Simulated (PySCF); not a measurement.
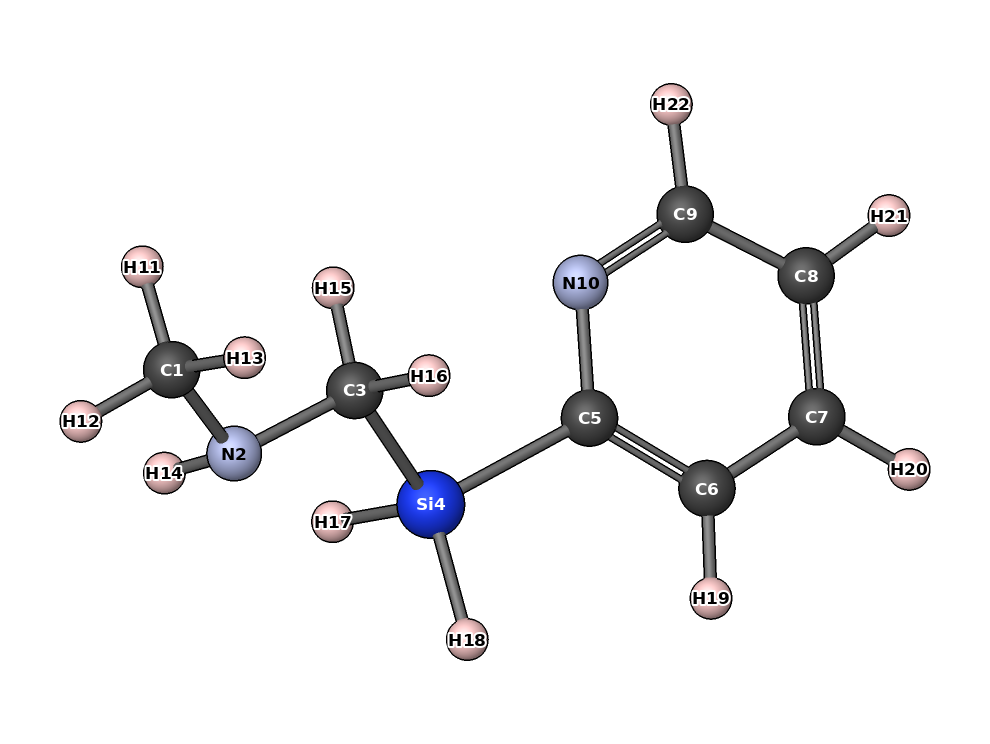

The questions are on IAO charges. The geometry was computed by an optimisation with GFN2-xTB. No frequency run is at hand to confirm it as a minimum. Level of theory: PBE0/pcSseg-1, gas phase (PySCF 2.14.0).

List the IAO charges.

| atom | value (e) |
| --- | --- |
| C1 | −0.30 |
| N2 | −0.41 |
| C3 | −0.42 |
| Si4 | 0.76 |
| C5 | −0.14 |
| C6 | −0.17 |
| C7 | −0.12 |
| C8 | −0.18 |
| C9 | −0.01 |
| N10 | −0.28 |
| H11 | 0.10 |
| H12 | 0.14 |
| H13 | 0.14 |
| H14 | 0.23 |
| H15 | 0.12 |
| H16 | 0.15 |
| H17 | −0.13 |
| H18 | −0.13 |
| H19 | 0.16 |
| H20 | 0.16 |
| H21 | 0.16 |
| H22 | 0.16 |

The geometry is semi-empirical. Around Si such bond lengths and angles can be off by a tenth of an ångström or more and by several degrees, and values that hang on the shape move with them.

The PBE0/pcSseg-1 NMR shielding run behind this (22 atoms in its input) took 1.7 min of wall time on one thread of Arm Neoverse N1, with a peak memory of 1.1 GiB. The host was shared with other jobs.
